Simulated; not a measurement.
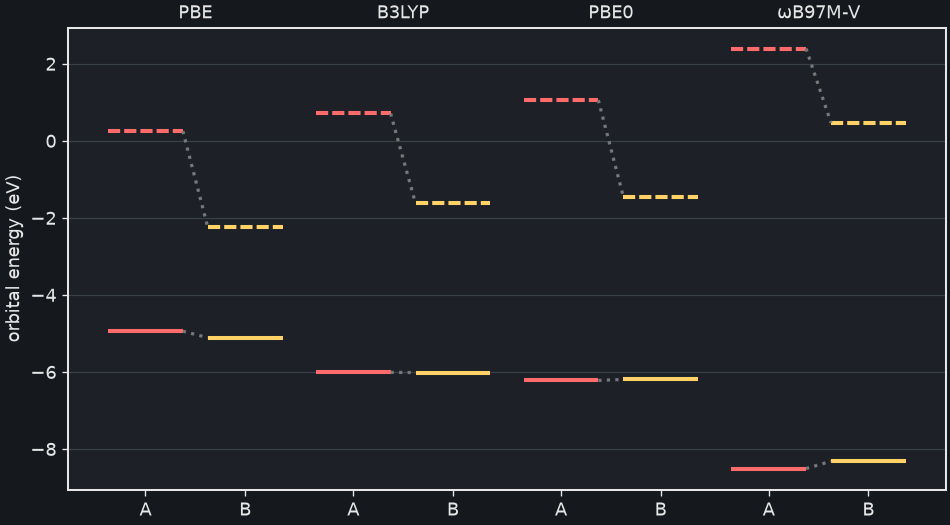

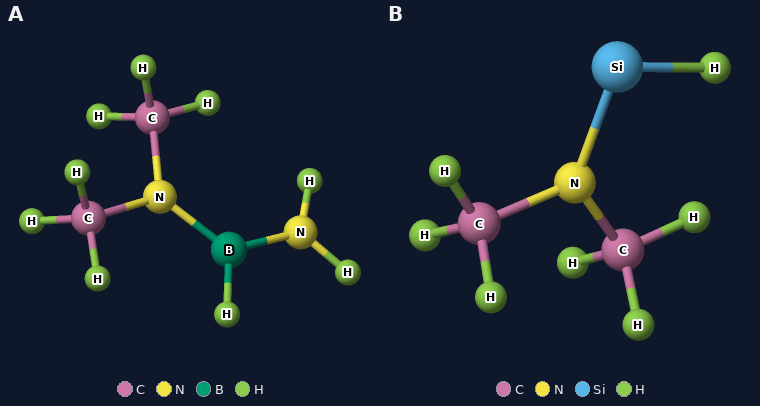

One change: A, C₂H₉BN₂ (SMILES CN(C)BN), becomes B, C₂H₇NSi (SMILES CN(C)[SiH]). BNH₃ (bound through B) on N is replaced by SiH. HOMO (solid) and LUMO (dashed) computed in def2-TZVPP at PBE0-D4/def2-TZVP geometries, both minima by their frequencies, gas phase. Empty levels above zero depend strongly on the basis.

What does the change do to HOMO and LUMO?

Answer. PBE: the HOMO falls by 0.17 eV, the LUMO falls by 2.50 eV, and the separation goes from 5.19 to 2.87 eV. B3LYP: the HOMO hardly moves, the LUMO falls by 2.33 eV, and the separation goes from 6.72 to 4.39 eV. PBE0: the HOMO rises by 0.03 eV, the LUMO falls by 2.50 eV, and the separation goes from 7.28 to 4.75 eV. ωB97M-V: the HOMO rises by 0.19 eV, the LUMO falls by 1.93 eV, and the separation goes from 10.90 to 8.78 eV.

Do the functionals agree on the effect?

Answer. Not on every direction; the HOMO shift lies between −0.17 and 0.19 eV and the LUMO shift between −2.50 and −1.93 eV, while the separations themselves differ by up to 5.9 eV between functionals.

Caveats: one conformer of each flexible molecule.
